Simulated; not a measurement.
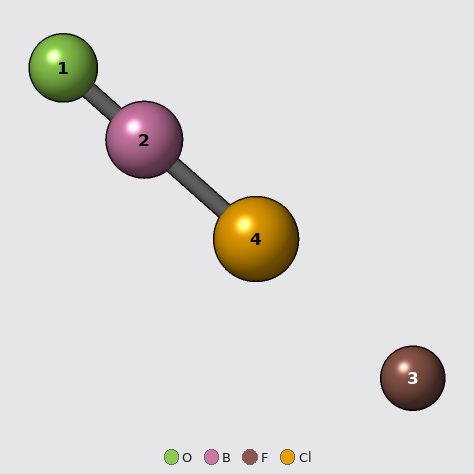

Numbered structure. Charge −1, singlet. The geometry was computed by an optimisation with PBE0-D4/def2-TZVPD. No frequency run is at hand to confirm it as a minimum.

What are the angles O1–B2–Cl4?

```csv
angle,degrees
O1–B2–Cl4,180.0
```

The PBE0-D4/def2-TZVPD run behind this (4 atoms in its input) took 5.5 s (wall time) on 2 threads of AMD EPYC 9R45. The host was shared, so the time is rough. The program was a development build.
